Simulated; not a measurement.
LuTe

```
Lu Te
1.0
     5.94425    0.00000    0.00000
     0.00000    5.94425    0.00000
     0.00000    0.00000    5.94425
Lu Te
4 4
Direct
  0.50000 0.00000 0.00000
  0.00000 0.50000 0.00000
  0.00000 0.00000 0.50000
  0.50000 0.50000 0.50000
  0.00000 0.00000 0.00000
  0.50000 0.50000 0.00000
  0.50000 0.00000 0.50000
  0.00000 0.50000 0.50000
```

Space group Fm-3m; a generated structure, not necessarily the stable one; built by placing these elements on a known structure type; changed on purpose from its base cell (mode 4 frozen in at +0.000 Å, equal normal strain along x, y and z -0.0167); computed pressure about 4 GPa in this cell; computed without spin polarisation.

These are results of DFT PBE, scalar-relativistic, plane waves, PAW, not measurements.

What will maps of the valence pseudo-density and electron localisation function show?

Answer. Lu–Te (2.97 Å): the density is about 0.26 e/Å³ at the midpoint; the ELF is about 0.40 at the midpoint.

Metal or insulator at this level of theory?

Answer. It is gapless in this calculation (a metal or semimetal).

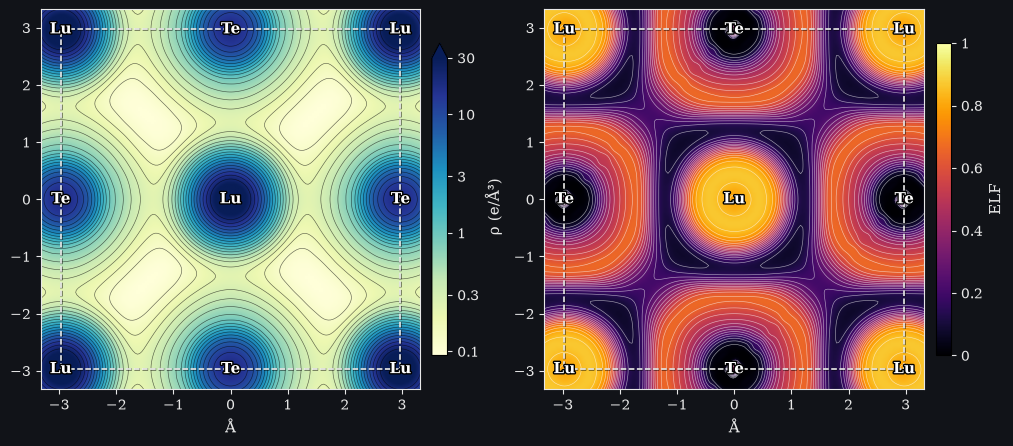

Computed valence pseudo-density and electron localisation function on the (001) plane of the conventional cell, in this order. 

The PBE single point behind this (2 atoms in its input) took 3 s (wall time) on 2 threads of Intel Xeon 6975P-C (Granite Rapids), with a peak memory of 0.44 GiB. The command was `dft run input.yaml --threads 2 --pin off --max-ram 5120MiB --backend cpu --events-out ev --progress --plain --runs-dir out`. The host was shared with other jobs. The program was a development build.
